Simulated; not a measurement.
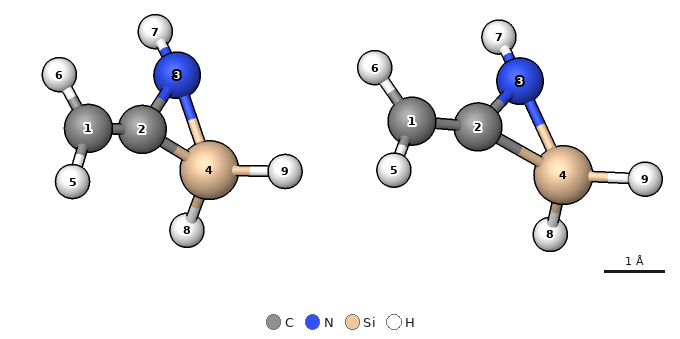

Two geometries of C$_{2}$H$_{5}$NSi, drawn at one scale. One is the start of a relaxation, the other its converged end. The picture is a ball-and-stick view, seen at a tilt.

Method: RKS PBE-D4/def2-SVP. (force threshold 0.03 eV/Å; at most 250 steps)

Q: Which of the two is the end point?

A: The right one is the relaxed one. Over 10 accepted moves (11 points after the start) the energy falls by 609.5 kJ/mol. Largest force component: 20 eV/Å at the start, 0.014 eV/Å at the end. The line search rejected the trial step at point 10 of the run, counted from 0. The atom that moves furthest after the best rigid fit is H6 (0.51 Å). Largest moves by element: H 0.51 Å, C 0.34 Å, Si 0.29 Å, N 0.11 Å. Near-neighbour distances that change, for instance: C1–Si4 2.500 → 3.128 Å, C2–Si4 1.476 → 1.843 Å, C1–C2 1.094 → 1.346 Å, C1–H6 1.041 → 1.103 Å. Bond angles that change, for instance: C2–N3–Si4 55.6° → 70.5°, H5–C1–H6 130.3° → 118.2°, C2–C1–H6 109.7° → 121.4°.

Run time: the run behind this (9 atoms in its input) took 15 s of wall time on 2 threads of Arm Neoverse V2. Launch command: `dft run in.yaml --threads 2 --pin off --events-out ev --progress --plain --max-ram 4352MiB`. The host was shared, and the program was a development build.
